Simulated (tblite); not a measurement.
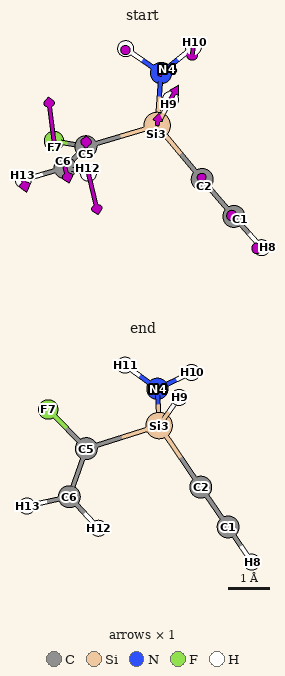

The structure of C4H6FNSi before (top) and after (bottom) a relaxation, at one scale. The purple arrows give the displacements, at their true length.

Style: ball-and-stick. Shown at a tilt.

Theory: GFN2-xTB geometry optimisation, gas phase in tblite. 

Question: What changed between the two?

Answer: After 129 geometry steps the energy has fallen by 12.0 kcal/mol. The atom that moves furthest after the best rigid fit is F7 (1.63 Å). Largest moves by element: F 1.63 Å, H 1.52 Å, C 0.55 Å, Si 0.34 Å, N 0.13 Å. Near-neighbour distances that change, for instance: Si3–N4 1.818 → 1.717 Å, Si3–C5 1.831 → 1.898 Å, C2–Si3 1.787 → 1.851 Å, N4–H11 1.058 → 1.007 Å. Bond angles that change, for instance: Si3–N4–H10 108.4° → 120.7°, Si3–N4–H11 108.8° → 119.5°, N4–Si3–H9 106.9° → 117.1°. Among other motions, groups turn about Si3–C5 by about 65°.

Run time: the GFN2-xTB geometry optimisation behind this (13 atoms in its input) needed 1.2 s (wall time) on one thread of Arm Neoverse N1, with a peak memory of 0.18 GiB. The host was shared with other jobs.
